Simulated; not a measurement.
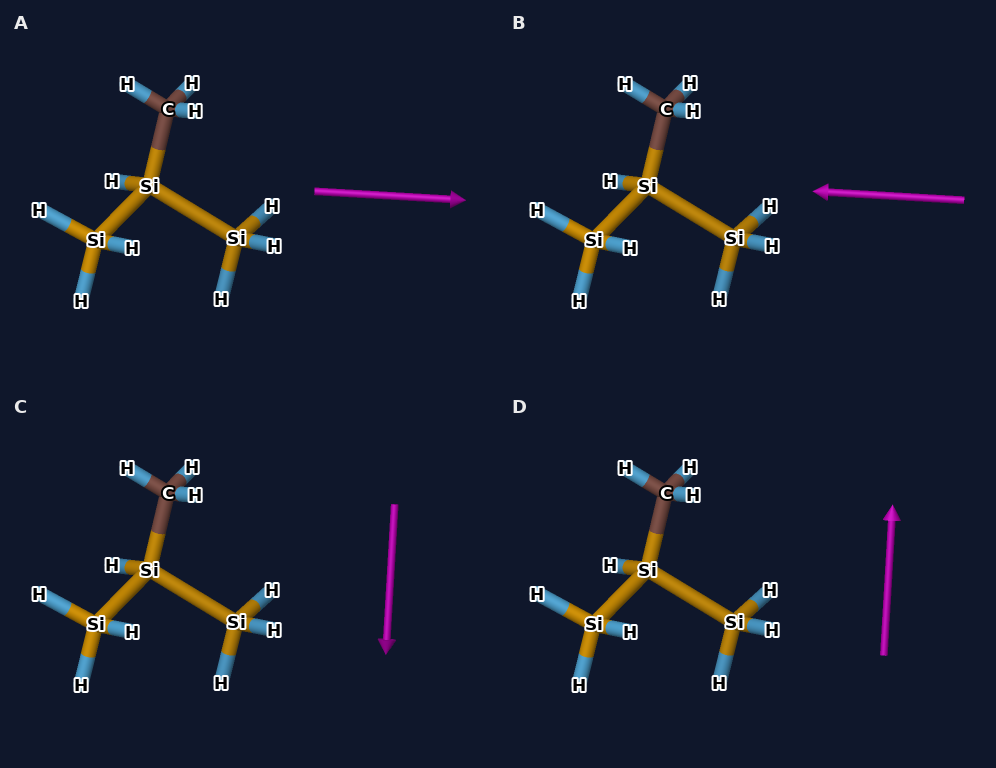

The same molecule four times, each with an arrow. The computed structure is the end point of a PBE0-D4/def2-TZVP optimisation. Level of theory: RKS PBE0-D4/def2-TZVP.

### Which arrow points along the dipole moment, from the negative to the positive end?

D. The dipole moment is 1.02 D.

Timing: the PBE0-D4/def2-TZVP vibrational analysis behind this needed 2.5 min of wall time on one NVIDIA H100 GPU, with 4 threads of AMD EPYC 7R13. Shared host and GPU; development build.
